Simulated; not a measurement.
Run report: HO, geometry relaxation

- system: HO, multiplicity 2
- method: PBE0/def2-SVP, UKS

Figures and captions count atoms from 1; the log counts them from 0 in places.

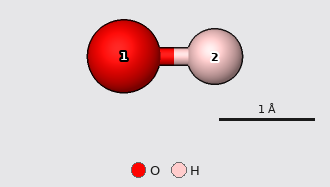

*The input geometry (ball-and-stick view, seen on its broad side; atoms are numbered from 1 in the order of the input).*

Bond lengths as drawn: H–O 0.96 Å.

Key numbers

```json
{"quantity": "outcome", "value": "converged"}
{"quantity": "total energy", "value": "−75.587689 hartree"}
{"quantity": "basis functions", "value": "19"}
{"quantity": "largest force", "value": "0.009 eV/Å"}
{"quantity": "⟨S²⟩", "value": "0.752"}
{"quantity": "SCF solution under orbital rotations", "value": "stable"}
{"quantity": "dipole moment", "value": "1.74 D"}
{"quantity": "hardware", "value": "1 thread of Arm Neoverse V2, 24 GiB of memory available, shared host"}
{"quantity": "wall time", "value": "0.78 s"}
{"quantity": "peak memory", "value": "0.083 GiB"}
```

The input
```yaml
crystal:
  periodic: [false, false, false]
  atoms:
    - symbol: O
      position_ang: [0.027700, 1.137900, -0.556400]
    - symbol: H
      position_ang: [-0.477400, 1.183000, -1.369500]
basis:
  gaussian:
    orbitals: def2-SVP
relax: {}
hamiltonian:
  xc: pbe0
magnetization:
  spin_polarized: true
  initial_magnetization: 1
```

Run as:
```bash
dft run input.yaml --threads 1 --pin off --max-ram 3480MiB --events-out events.jsonl --progress --plain --runs-dir runs
```

The program's output
```
The last accepted step is kept in runs//last_step.txt (removed where the run ends without a failure and the disk answers)
Functional definition: PBE0
  name "PBE0"
  parameter a = 0.25
  parameter kappa = 0.804
  parameter beta = 0.06672455060314922
  exchange = (1 - a)*pbe_x(kappa = kappa, mu = beta*pi^2/3) + a*exact_x
  correlation = pbe_c(beta = beta)
191 factors; integrals over basis functions are off by at most 2.9e-4 eV
mean field evaluation 1: about -2055.9500 eV, gradient 1.6e1 eV
mean field evaluation 2: about -2055.9601 eV, gradient 1.6e1 eV
mean field evaluation 4: about -2056.8382 eV, gradient 6.0e-2 eV
mean field evaluation 8: about -2056.8374 eV, gradient 1.3e-4 eV
mean field -2056.83736426 eV, -75.5873789620 hartree, gradient 3.7e-5 eV, S^2 0.751938; 0 other end points of the search recorded, 0 dependent functions left out
the calculation of the forces begins
reference -2056.83737309 eV, -75.5873792866 hartree; 5, 4 occupied and 14, 15 virtual orbitals, 191 factors
relax step   1: F+E_penalty+E_count = -2056.83736426 eV  Δ(F+E_penalty+E_count) = +0.000e0 eV  max|allowed force component| = 8.056e-1 eV/Å  Δτ_max = 0.0000 Å  (22 SCF iters, accepted)
these checks for a lower state are left out or cut short: starts, cluster_reference, orbital_swaps, neighbouring_geometries, increment
191 factors; integrals over basis functions are off by at most 3.1e-4 eV
mean field evaluation 16: about -2056.8454 eV, gradient 1.4e-5 eV
mean field -2056.84535124 eV, -75.5876724780 hartree, gradient 1.4e-5 eV, S^2 0.751987; 0 other end points of the search recorded, 0 dependent functions left out
the calculation of the forces begins
reference -2056.84536006 eV, -75.5876728024 hartree; 5, 4 occupied and 14, 15 virtual orbitals, 191 factors
relax step   2: F+E_penalty+E_count = -2056.84535124 eV  Δ(F+E_penalty+E_count) = -7.987e-3 eV  max|allowed force component| = 1.806e-1 eV/Å  Δτ_max = 0.0069 Å  (23 SCF iters, accepted)
these checks for a lower state are left out or cut short: starts, cluster_reference, orbital_swaps, neighbouring_geometries, increment
191 factors; integrals over basis functions are off by at most 3.1e-4 eV
mean field -2056.84580256 eV, -75.5876890638 hartree, gradient 6.2e-6 eV, S^2 0.752002; 0 other end points of the search recorded, 0 dependent functions left out
the calculation of the forces begins
reference -2056.84581139 eV, -75.5876893884 hartree; 5, 4 occupied and 14, 15 virtual orbitals, 191 factors
relax step   3: F+E_penalty+E_count = -2056.84580256 eV  Δ(F+E_penalty+E_count) = -4.513e-4 eV  max|allowed force component| = 7.521e-3 eV/Å  Δτ_max = 0.0020 Å  (22 SCF iters, accepted)
191 factors; integrals over basis functions are off by at most 3.1e-4 eV
mean field evaluation 32: about -2056.8458 eV, gradient 6.4e-2 eV
```

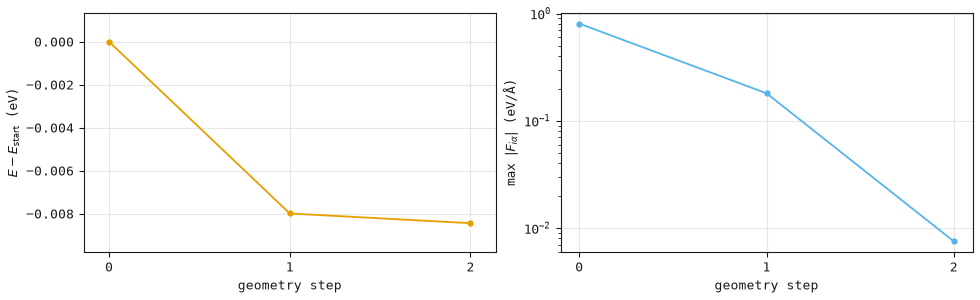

*Progress of the relaxation, step by step (the first geometry is step 0 here and step 1 in the log).*

Over 2 geometry steps the energy falls by 0.008 eV. Largest force component: 0.81 eV/Å at the start, 0.0075 eV/Å at the end. The largest moves after the best rigid fit, 0.009 Å, are those of O1 and H2. By element the largest moves are O 0.009 Å, H 0.009 Å. Among the contacts that change: O1–H2 0.958 → 0.976 Å. (Atoms are counted from 1 in the order of the input.)

```
mean field -2056.84580256 eV, -75.5876890638 hartree, gradient 6.2e-6 eV, S^2 0.752002; 1 other end points of the search recorded, 0 dependent functions left out
the calculation of the forces begins
reference -2056.84581139 eV, -75.5876893884 hartree; 5, 4 occupied and 14, 15 virtual orbitals, 191 factors
Total energy: -2056.84581139 eV, -75.5876893884 hartree
Atom 0 at     0.032437     1.137477    -0.548775 Å, force     0.004672    -0.000417     0.007521 eV/Å
Atom 1 at    -0.482137     1.183423    -1.377125 Å, force    -0.004672     0.000417    -0.007521 eV/Å
Dipole moment:    -0.190829     0.017039    -0.307192 e Å
```

Trajectory as extended XYZ (Å, eV, eV/Å), 3 frames, from step=1 to step=3
```
2
Properties=species:S:1:pos:R:3:forces:R:3 step=1 energy=-2056.83736
O     0.0277    1.1379   -0.5564    0.5004  -0.0447   0.8056
H    -0.4774    1.1830   -1.3695   -0.5004   0.0447  -0.8056
2
Properties=species:S:1:pos:R:3:forces:R:3 step=2 energy=-2056.84535
O     0.0314    1.1376   -0.5505    0.1122  -0.0100   0.1806
H    -0.4811    1.1833   -1.3754   -0.1122   0.0100  -0.1806
2
Properties=species:S:1:pos:R:3:forces:R:3 step=3 energy=-2056.84580
O     0.0324    1.1375   -0.5488    0.0047  -0.0004   0.0075
H    -0.4821    1.1834   -1.3771   -0.0047   0.0004  -0.0075
```

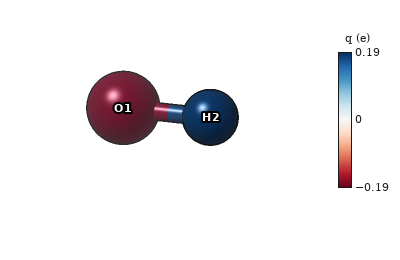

*Mulliken charges, as the colour of each atom (ball-and-stick view, seen at a tilt; atoms are numbered from 1 in the order of the input).*

By element: O −0.18 and H +0.18 e.
